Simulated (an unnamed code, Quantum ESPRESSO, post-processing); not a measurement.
# The work function of Re(0001), 4 layers, one monolayer of S on hcp sites, level by level, part 5 of 6

How much energy does it take to lift an electron out of Re(0001), 4 layers, one monolayer of S on hcp sites, and how far do the settings matter?

Quantum ESPRESSO 7.5; plane-wave DFT, PBE, GBRV ultrasoft pseudopotentials; geometry and cross-check by the unnamed code with PAW datasets.

So far. Step 8 (Self-consistent run: open boundaries by the effective …): The upper level is 4.293 eV against 4.292 eV from the periodic run. Step 9 (SCF with pw.x: vdW-DF-cx, GBRV ultrasoft): The upper face goes from 4.293 eV (PBE, GBRV) to 4.429 eV, a change of +0.136 eV.

### 10. SCF with pw.x: PBE, SSSP efficiency

Level of this step: plane-wave DFT, PBE, SSSP efficiency pseudopotentials (Quantum ESPRESSO 7.5).

File sssp-pbe.in:

```
&control
  prefix = 'sssp-pbe'
  outdir = './out'
  pseudo_dir = './pseudo'
  calculation = 'scf'
  tprnfor = .true.
/
&system
  ibrav = 0
  nat = 5
  ntyp = 2
  ecutwfc = 45
  ecutrho = 360
  occupations = 'smearing'
  smearing = 'mv'
  degauss = 0.02
  assume_isolated = 'esm'
  esm_bc = 'bc1'
/
&electrons
  conv_thr = 1e-07
  mixing_beta = 0.4
  electron_maxstep = 120
  mixing_mode = 'local-TF'
/
ATOMIC_SPECIES
  Re  186.2070  Re_pbe_v1.2.uspp.F.UPF
  S   32.0600  s_pbe_v1.4.uspp.F.UPF
CELL_PARAMETERS angstrom
  2.75999999997399 0.00000000000000 0.00000000000000
  1.37999999998699 2.39023011442253 0.00000000000000
  0.00000000000000 0.00000000000000 25.68610000000000
ATOMIC_POSITIONS crystal
  Re  0.666666666667 0.666666666667 -0.164187689441
  Re  -0.000000000000 -0.000000000000 -0.077420916741
  Re  0.666666666667 0.666666666667 0.010675037624
  Re  -0.000000000000 -0.000000000000 0.097858327398
  S   0.666666666667 0.666666666667 0.164187689441
K_POINTS automatic
  12 12 1 0 0 0
```

Launch:

```sh
> OMP_NUM_THREADS=1 mpirun -n 4 pw.x -nk 4 -in sssp-pbe.in > sssp-pbe.out
```

What it wrote:

```text
[banner, memory and clock lines left out]
Program PWSCF v.7.5 starts
[citation notice left out]

[...]
Message from routine setup:
[...]
bravais-lattice index     =            0
     lattice parameter (alat)  =       5.2156  a.u.
     unit-cell volume          =    1143.5195 (a.u.)^3
     number of atoms/cell      =            5
     number of atomic types    =            2
     number of electrons       =        66.00
     number of Kohn-Sham states=           40
     kinetic-energy cutoff     =      45.0000  Ry
     charge density cutoff     =     360.0000  Ry
     scf convergence threshold =      1.0E-07
     mixing beta               =       0.4000
     number of iterations used =            8  local-TF  mixing
     Exchange-correlation=  SLA  PW   PBX  PBC
                           (   1   4   3   4   0   0   0)

     Effective Screening Medium Method
     Boundary Conditions: Vacuum-Slab-Vacuum
     total charge in unit cell        =   0.0000
     grid points for fit at edges     =        4

[...]
PseudoPot. # 1 for Re read from file:
     ./pseudo/Re_pbe_v1.2.uspp.F.UPF
     Pseudo is Ultrasoft + core correction, Zval = 15.0
     Generated by new atomic code, or converted to UPF format
     Using radial grid of  981 points,  8 beta functions with:
                l(1) =   0
                l(2) =   0
                l(3) =   1
                l(4) =   1
                l(5) =   2
                l(6) =   2
                l(7) =   3
                l(8) =   3
     Q(r) pseudized with  8 coefficients,  rinner =    1.150   1.150   1.150
                                                       1.150   1.150   1.150
                                                       1.150

     PseudoPot. # 2 for S  read from file:
     ./pseudo/s_pbe_v1.4.uspp.F.UPF
     Pseudo is Ultrasoft + core correction, Zval =  6.0
     Generated by new atomic code, or converted to UPF format
     Using radial grid of  907 points,  6 beta functions with:
                l(1) =   0
                l(2) =   0
                l(3) =   1
                l(4) =   1
                l(5) =   2
                l(6) =   2
     Q(r) pseudized with  8 coefficients,  rinner =    1.300   1.300   1.300
                                                       1.300   1.300

     atomic species   valence    mass     pseudopotential
     Re               15.00   186.20700     Re( 1.00)
     S                 6.00    32.06000     S ( 1.00)

      6 Sym. Ops. (no inversion) found

[...]
number of k points=    19  Marzari-Vanderbilt smearing, width (Ry)=  0.0200
[...]
Dense  grid:   132041 G-vectors     FFT dimensions: (  32,  32, 300)

     Smooth grid:    46575 G-vectors     FFT dimensions: (  24,  24, 216)

     Initial potential from superposition of free atoms

     starting charge      63.9998, renormalised to      66.0000

     negative rho (up, down):  5.321E-01 0.000E+00
     Starting wfcs are   56 randomized atomic wfcs

     Self-consistent Calculation

     iteration #  1     ecut=    45.00 Ry     beta= 0.40
     Davidson diagonalization with overlap
     c_bands:  1 eigenvalues not converged
     c_bands:  1 eigenvalues not converged
     c_bands:  2 eigenvalues not converged
     ethr =  1.00E-02,  avg # of iterations =  8.3

     negative rho (up, down):  5.430E-01 0.000E+00

     total energy              =    -787.45981234 Ry
     estimated scf accuracy    <     412.73380265 Ry

     iteration #  2     ecut=    45.00 Ry     beta= 0.40
[...]
negative rho (up, down):  5.612E-01 0.000E+00

[...]
total energy              =    -782.01868909 Ry
     estimated scf accuracy    <     147.56050037 Ry

     iteration #  3     ecut=    45.00 Ry     beta= 0.40
[...]
negative rho (up, down):  5.569E-01 0.000E+00

[...]
total energy              =    -785.76980737 Ry
     estimated scf accuracy    <      64.16544558 Ry

     iteration #  4     ecut=    45.00 Ry     beta= 0.40
[...]
negative rho (up, down):  5.955E-01 0.000E+00

[...]
total energy              =    -770.63178330 Ry
     estimated scf accuracy    <      68.34020377 Ry

     iteration #  5     ecut=    45.00 Ry     beta= 0.40
[...]
c_bands:  2 eigenvalues not converged
     c_bands:  4 eigenvalues not converged
     c_bands:  4 eigenvalues not converged
[...]
negative rho (up, down):  5.505E-01 0.000E+00

[...]
total energy              =    -776.52056659 Ry
     estimated scf accuracy    <    1284.00486249 Ry

     iteration #  6     ecut=    45.00 Ry     beta= 0.40
[...]
c_bands:  1 eigenvalues not converged
     c_bands:  1 eigenvalues not converged
[...]
negative rho (up, down):  5.497E-01 0.000E+00

[...]
total energy              =    -787.04620553 Ry
     estimated scf accuracy    <     274.41005574 Ry

[...]
iteration # 73     ecut=    45.00 Ry     beta= 0.40
[...]
negative rho (up, down):  5.471E-01 0.000E+00

[...]
total energy              =    -786.65718112 Ry
     estimated scf accuracy    <       0.00000927 Ry

     iteration # 74     ecut=    45.00 Ry     beta= 0.40
[...]
negative rho (up, down):  5.471E-01 0.000E+00

[...]
total energy              =    -786.65719791 Ry
     estimated scf accuracy    <       0.00000182 Ry

     iteration # 75     ecut=    45.00 Ry     beta= 0.40
[...]
negative rho (up, down):  5.471E-01 0.000E+00

[...]
total energy              =    -786.65721310 Ry
     estimated scf accuracy    <       0.00000071 Ry

     iteration # 76     ecut=    45.00 Ry     beta= 0.40
[...]
negative rho (up, down):  5.471E-01 0.000E+00

[...]
End of self-consistent calculation

          k = 0.0000 0.0000 0.0000 (  5935 PWs)   bands (ev):

   -85.1087 -84.6625 -84.6117 -84.5774 -47.2784 -46.9047 -46.5355 -46.5355
   -46.4757 -46.0839 -46.0402 -46.0402 -45.9592 -45.9592 -45.8805 -45.8805
   -21.6465 -14.1770 -13.3197 -12.0791 -11.2901  -8.6145  -7.5371  -7.5371
    -7.1847  -6.6620  -6.4257  -6.4257  -6.3556  -6.1222  -6.1222  -5.6672
    -5.6672  -5.0132  -5.0132  -4.5437  -3.5355  -3.5355  -2.2737  -2.2737

          k = 0.0000 0.0962 0.0000 (  5899 PWs)   bands (ev):

   -85.1035 -84.6564 -84.6069 -84.5736 -47.2615 -46.8914 -46.6106 -46.5510
   -46.4709 -46.1066 -46.0919 -46.0577 -46.0064 -45.9725 -45.9360 -45.8927
   -21.5002 -13.9066 -13.0618 -11.8245 -11.0069  -8.7016  -7.9080  -7.3630
    -7.3002  -6.8697  -6.7284  -6.4040  -6.2848  -6.2261  -5.9082  -5.7240
    -5.5033  -5.2277  -5.1124  -4.8933  -3.6597  -3.5919  -2.3377  -2.1970

[...]
the Fermi energy is    -4.7234 ev

!    total energy              =    -786.65719249 Ry
     estimated scf accuracy    <       0.00000008 Ry
     smearing contrib. (-TS)   =       0.00249019 Ry
     internal energy E=F+TS    =    -786.65968267 Ry

     The total energy is F=E-TS. E is the sum of the following terms:
     one-electron contribution =   14295.74159815 Ry
     hartree contribution      =   -7170.70039648 Ry
     xc contribution           =    -218.88206683 Ry
     ewald contribution        =   -7692.81881751 Ry

     convergence has been achieved in  76 iterations

     negative rho (up, down):  5.471E-01 0.000E+00

     Forces acting on atoms (cartesian axes, Ry/au):

     atom    1 type  1   force =    -0.00000000   -0.00000000    0.02888497
     atom    2 type  1   force =     0.00000000    0.00000000   -0.02860401
     atom    3 type  1   force =    -0.00000000   -0.00000000   -0.00249989
     atom    4 type  1   force =     0.00000000    0.00000000    0.00197439
     atom    5 type  2   force =     0.00000000    0.00000000   -0.00071822

     Total force =     0.040782     Total SCF correction =     0.002795

[...]
```

This step gave:

- free energy: -10703.0164 eV
- Fermi energy: -4.723 eV
- vacuum line at the lower end of the cell, over the Fermi level: 5.166 eV
- vacuum line at the upper end of the cell, over the Fermi level: 4.281 eV

The potential energy, planar mean oscillates, so the rows of the table below give means over windows of 2.22 Å about each position, cut where the curve ends. Its maxima inside the range that stand out by 2 % of the span (Å: eV): -3.1: -2.12, -0.9: -1.82, 1.4: -2.29, 3.4: -7.49. Its minima: -4.0: -14.4, -2.1: -14.7, 0.4: -14.6, 2.7: -15.5, 4.2: -20.4.

Electrostatic potential energy of an electron; zero at the Fermi level. Table of potential energy, planar mean by z; means over each step:

```csv
z (Å),"potential energy, planar mean (eV)"
-11.73,5.17
-9.51,5.17
-7.29,5.06
-5.07,-5.03
-2.85,-9.76
-0.63,-9.49
1.59,-10.0
3.81,-13.1
6.03,3.25
8.25,4.28
10.47,4.28
12.69,4.28
```

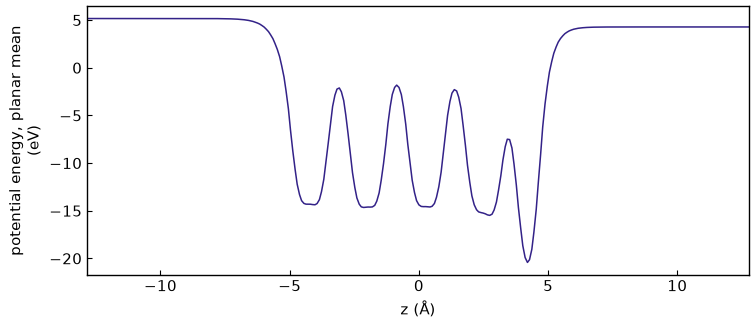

Potential energy, planar mean, plotted against z.

### 11. Self-consistent run: PBE, PseudoDojo norm-conserving

Level of this step: plane-wave DFT, PBE, PseudoDojo norm-conserving pseudopotentials (Quantum ESPRESSO 7.5).

dojo-pbe.in is the input of step 10 with these lines changed:

```diff
@@ -1,3 +1,3 @@
 &control
-  prefix = 'sssp-pbe'
+  prefix = 'dojo-pbe'
   outdir = './out'
@@ -11,4 +11,4 @@
   ntyp = 2
-  ecutwfc = 45
-  ecutrho = 360
+  ecutwfc = 60
+  ecutrho = 240
   occupations = 'smearing'
@@ -26,4 +26,4 @@
 ATOMIC_SPECIES
-  Re  186.2070  Re_pbe_v1.2.uspp.F.UPF
-  S   32.0600  s_pbe_v1.4.uspp.F.UPF
+  Re  186.2070  Re.dojo-sr-pbe-0.4.1-standard.upf
+  S   32.0600  S.dojo-sr-pbe-0.4.1-standard.upf
 CELL_PARAMETERS angstrom
```

Launch:

```sh
> OMP_NUM_THREADS=1 mpirun -n 4 pw.x -nk 4 -in dojo-pbe.in > dojo-pbe.out
```

What it wrote:

```text
[banner, memory and clock lines left out]
Program PWSCF v.7.5 starts
[citation notice left out]

[...]
Message from routine setup:
[...]
bravais-lattice index     =            0
     lattice parameter (alat)  =       5.2156  a.u.
     unit-cell volume          =    1143.5195 (a.u.)^3
     number of atoms/cell      =            5
     number of atomic types    =            2
     number of electrons       =        66.00
     number of Kohn-Sham states=           40
     kinetic-energy cutoff     =      60.0000  Ry
     charge density cutoff     =     240.0000  Ry
     scf convergence threshold =      1.0E-07
     mixing beta               =       0.4000
     number of iterations used =            8  local-TF  mixing
     Exchange-correlation= PBE
                           (   1   4   3   4   0   0   0)

     Effective Screening Medium Method
     Boundary Conditions: Vacuum-Slab-Vacuum
     total charge in unit cell        =   0.0000
     grid points for fit at edges     =        4

[...]
PseudoPot. # 1 for Re read from file:
     ./pseudo/Re.dojo-sr-pbe-0.4.1-standard.upf
     Pseudo is Norm-conserving + core correction, Zval = 15.0
     Generated using ONCVPSP code by D. R. Hamann
     Using radial grid of 1378 points,  8 beta functions with:
                l(1) =   0
                l(2) =   0
                l(3) =   1
                l(4) =   1
                l(5) =   2
                l(6) =   2
                l(7) =   3
                l(8) =   3

     PseudoPot. # 2 for S  read from file:
     ./pseudo/S.dojo-sr-pbe-0.4.1-standard.upf
     Pseudo is Norm-conserving + core correction, Zval =  6.0
     Generated using ONCVPSP code by D. R. Hamann
     Using radial grid of 1146 points,  6 beta functions with:
                l(1) =   0
                l(2) =   0
                l(3) =   1
                l(4) =   1
                l(5) =   2
                l(6) =   2

     atomic species   valence    mass     pseudopotential
     Re               15.00   186.20700     Re( 1.00)
     S                 6.00    32.06000     S ( 1.00)

      6 Sym. Ops. (no inversion) found

[...]
number of k points=    19  Marzari-Vanderbilt smearing, width (Ry)=  0.0200
[...]
Dense  grid:    71621 G-vectors     FFT dimensions: (  25,  25, 240)

     Initial potential from superposition of free atoms

     starting charge      65.9987, renormalised to      66.0000

     negative rho (up, down):  8.196E-05 0.000E+00
     Starting wfcs are   44 randomized atomic wfcs

     Self-consistent Calculation

     iteration #  1     ecut=    60.00 Ry     beta= 0.40
     Davidson diagonalization with overlap
     ethr =  1.00E-02,  avg # of iterations =  2.4

     negative rho (up, down):  1.542E-08 0.000E+00

     total energy              =    -715.88327872 Ry
     estimated scf accuracy    <       0.70543400 Ry

     iteration #  2     ecut=    60.00 Ry     beta= 0.40
[...]
total energy              =    -716.32645873 Ry
     estimated scf accuracy    <       0.56097535 Ry

     iteration #  3     ecut=    60.00 Ry     beta= 0.40
[...]
total energy              =    -716.27929772 Ry
     estimated scf accuracy    <       0.38591463 Ry

     iteration #  4     ecut=    60.00 Ry     beta= 0.40
[...]
total energy              =    -716.28387987 Ry
     estimated scf accuracy    <       0.08514084 Ry

     iteration #  5     ecut=    60.00 Ry     beta= 0.40
[...]
total energy              =    -716.34989915 Ry
     estimated scf accuracy    <       0.05932204 Ry

     iteration #  6     ecut=    60.00 Ry     beta= 0.40
[...]
total energy              =    -716.34697773 Ry
     estimated scf accuracy    <       0.02792942 Ry

[...]
iteration # 34     ecut=    60.00 Ry     beta= 0.40
[...]
negative rho (up, down):  2.300E-06 0.000E+00

[...]
total energy              =    -716.35295064 Ry
     estimated scf accuracy    <       0.00000048 Ry

     iteration # 35     ecut=    60.00 Ry     beta= 0.40
[...]
negative rho (up, down):  4.286E-06 0.000E+00

[...]
total energy              =    -716.35294184 Ry
     estimated scf accuracy    <       0.00000076 Ry

     iteration # 36     ecut=    60.00 Ry     beta= 0.40
[...]
negative rho (up, down):  5.480E-06 0.000E+00

[...]
total energy              =    -716.35293984 Ry
     estimated scf accuracy    <       0.00000015 Ry

     iteration # 37     ecut=    60.00 Ry     beta= 0.40
[...]
End of self-consistent calculation

          k = 0.0000 0.0000 0.0000 (  8915 PWs)   bands (ev):

   -85.1124 -84.6656 -84.6151 -84.5817 -47.2844 -46.9092 -46.5401 -46.5401
   -46.4801 -46.0894 -46.0457 -46.0457 -45.9647 -45.9647 -45.8882 -45.8882
   -21.6365 -14.1680 -13.3095 -12.0694 -11.2812  -8.6088  -7.5302  -7.5302
    -7.1777  -6.6557  -6.4199  -6.4199  -6.3494  -6.1165  -6.1165  -5.6615
    -5.6615  -5.0079  -5.0079  -4.5381  -3.5309  -3.5308  -2.2698  -2.2696

          k = 0.0000 0.0962 0.0000 (  9051 PWs)   bands (ev):

   -85.1072 -84.6596 -84.6103 -84.5781 -47.2676 -46.8959 -46.6152 -46.5557
   -46.4753 -46.1120 -46.0976 -46.0633 -46.0119 -45.9781 -45.9438 -45.9005
   -21.4902 -13.8978 -13.0517 -11.8149 -10.9981  -8.6957  -7.9006  -7.3562
    -7.2929  -6.8631  -6.7218  -6.3977  -6.2789  -6.2204  -5.9024  -5.7183
    -5.4974  -5.2222  -5.1069  -4.8880  -3.6551  -3.5874  -2.3343  -2.1925

[...]
the Fermi energy is    -4.7176 ev

!    total energy              =    -716.35294459 Ry
     estimated scf accuracy    <          5.4E-09 Ry
     smearing contrib. (-TS)   =       0.00248770 Ry
     internal energy E=F+TS    =    -716.35543230 Ry

     The total energy is F=E-TS. E is the sum of the following terms:
     one-electron contribution =   14288.96565061 Ry
     hartree contribution      =   -7167.56559884 Ry
     xc contribution           =    -144.93666655 Ry
     ewald contribution        =   -7692.81881752 Ry

     convergence has been achieved in  37 iterations

     Forces acting on atoms (cartesian axes, Ry/au):

     atom    1 type  1   force =     0.00000000    0.00000000    0.02900795
     atom    2 type  1   force =     0.00000000    0.00000000   -0.02794036
     atom    3 type  1   force =     0.00000000    0.00000000   -0.00212487
     atom    4 type  1   force =     0.00000000    0.00000000    0.00257913
     atom    5 type  2   force =     0.00000000    0.00000000   -0.00149653

     Total force =     0.040442     Total SCF correction =     0.000644

[...]
```

This step gave:

| Property | Result |
| --- | --- |
| free energy | -9746.4783 eV |
| Fermi energy | -4.718 eV |
| vacuum line at the lower end of the cell, over the Fermi level | 5.154 eV |

The potential energy, planar mean oscillates, so the rows of the table below give means over windows of 2.24 Å about each position, cut where the curve ends. Its maxima inside the range that stand out by 2 % of the span (Å: eV): -3.1: -2.10, -0.9: -1.82, 1.4: -2.27, 3.4: -7.51. Its minima: -4.2: -35.3, -2.0: -35.5, 0.3: -35.5, 2.6: -36.1, 4.2: -20.6.

Electrostatic potential energy of an electron; zero at the Fermi level. Potential energy, planar mean against z; means over each step:

```csv
z (Å),"potential energy, planar mean (eV)"
-11.72,5.15
-9.48,5.15
-7.24,5.04
-5.00,-11.7
-2.76,-16.8
-0.52,-16.4
1.72,-17.0
3.96,-12.9
6.20,3.66
8.44,4.28
10.68,4.28
```

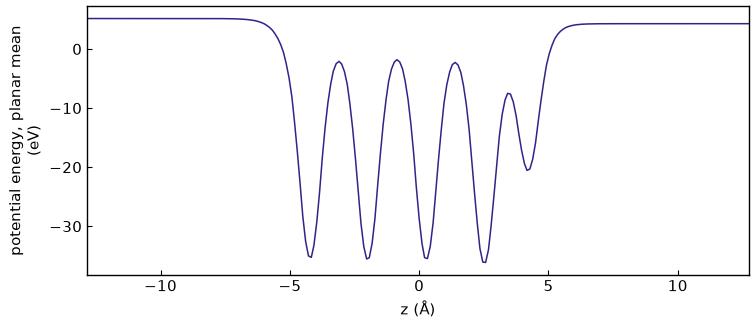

Potential energy, planar mean, plotted against z.

The upper face goes from 4.293 eV (PBE, GBRV) to 4.281 eV, a change of -0.012 eV, a small one, from the pseudopotentials and their cutoffs.

### 12. All levels side by side

All levels:

```csv
level,upper face (eV),lower face (eV),dipole (e Å),CPU time (s)
"QE PBE GBRV, sawtooth",4.292,5.142,0.031,-
"QE PBE GBRV, ESM bc1",4.293,5.157,-,-
"QE vdW-DF-cx GBRV ultrasoft, ESM bc1",4.429,5.33,-,-
"QE PBE SSSP efficiency, ESM bc1",4.281,5.166,-,-
"QE PBE PseudoDojo norm-conserving, ESM bc1",4.281,5.154,-,-
"unnamed-code PBE PAW, sawtooth (time of the whole relaxation)",4.263,5.114,0.03103,87.2
```

The times are CPU seconds on a shared host.

[end of part 5 of 6]

[Logs are printed without paths, hosts, clocks, repeated set-up lines and the standing remarks that a program may print on its own settings, such as how far it seeks lower states.]

[Hosts, paths, dates, database ids (printed as entryN), source tags and the programs' standing remarks are cut or masked in the printed files.]

[Maps of the electrostatic potential energy from the unnamed code leave out the sawtooth potential of an applied field or a dipole correction, so their vacuum need not be flat; planar profiles and work functions include it.]
